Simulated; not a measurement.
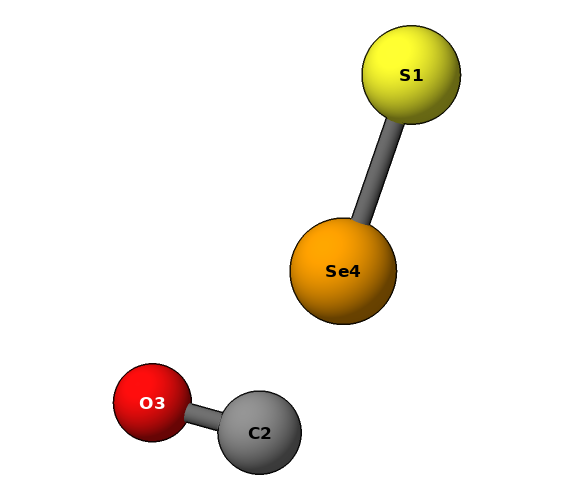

The questions are on Mulliken charges. Computed geometry: PBE-D4/def2-SVP optimisation. No frequency run is at hand to confirm it as a minimum. Level of theory: RKS PBE-D4/def2-SVP.

Give the Mulliken charges atom by atom.

```
atom  value (e)
  S1      −0.05
  C2       0.00
  O3       0.00
 Se4       0.05
```

Mulliken values depend strongly on the basis set and can even reverse the polarity of a bond.

Run time: the run behind this (4 atoms in its input) took 19 s on 2 threads of Arm Neoverse V2. The host was shared, so the time is rough. The program was a development build.
